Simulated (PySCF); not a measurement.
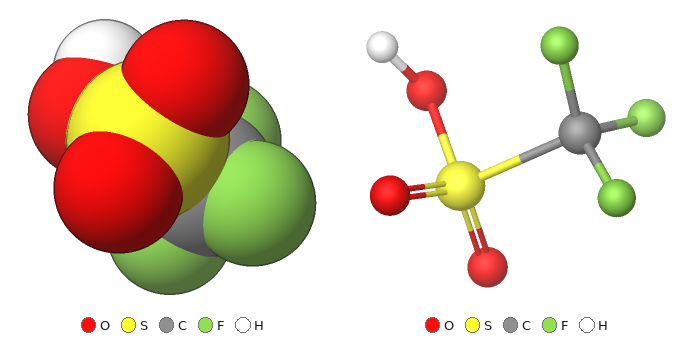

Two views of one molecule.

The computed structure is the end point of a PBE0-D3(BJ)/def2-SVP optimisation. No frequency run is at hand to confirm it as a minimum.

### Which formula does it have?

CHF₃O₃S, 9 atoms: 1 carbon, 1 hydrogen, 3 fluorine, 3 oxygen and 1 sulfur.

### Describe its rings.

It has no ring.

Run time: the PBE0-D3(BJ)/def2-SVP geometry optimisation behind this (9 atoms in its input) took 76 s of wall time on one thread (processor not recorded).
